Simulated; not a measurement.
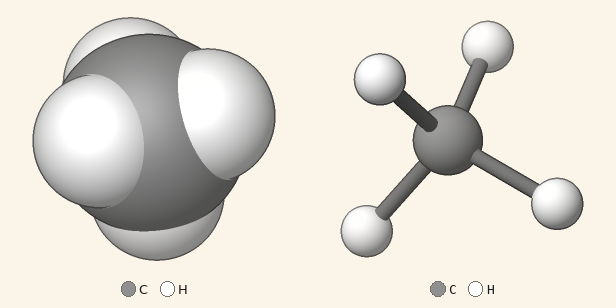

Both panels show the same species.

The computed structure is the end point of a PBE0-D4/def2-TZVP optimisation.

What does the picture show?

Formula CH4. This geometry has Td symmetry. Coordination: 1 C tetrahedral.

The PBE0-D4/def2-TZVP relaxation behind this (5 atoms in its input) took 0.65 s of wall time on 4 threads of Arm Neoverse V2. The host was shared, and the program was a development build.
